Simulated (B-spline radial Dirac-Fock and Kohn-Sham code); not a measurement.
Californium in charge state +2 (Cf²⁺) in the configuration [Rn] 5f10. The calculation used independent-particle rates on relativistic LDA orbitals of the hole state (multipoles to L = 3), energies from Dirac–Fock ΔSCF (a B-spline radial code).

A figure with this caption is to be made: «X-ray emission lines that fill an L3 (2p3/2) hole, broadened by a Lorentzian of 15 eV full width, on a logarithmic intensity axis. Multiplet splitting by the open shell is left out.» What will it show?

The strongest line is L3-M5 (Lα1) at 15.656 keV with 66.3 % of the photons, then L3-N5 (Lβ2) at 18.970 keV (14 %), L3-M4 (Lα2) at 15.420 keV (7.6 %), L3-M1 (Ll) at 13.137 keV (4.9 %), L3-O5 at 19.777 keV (3.0 %). The hole has a width of 9.73 eV and a fluorescence yield of 0.494.

The computed plot:

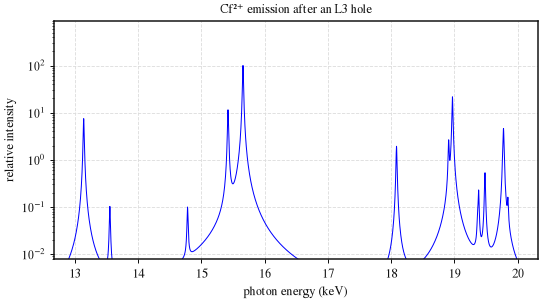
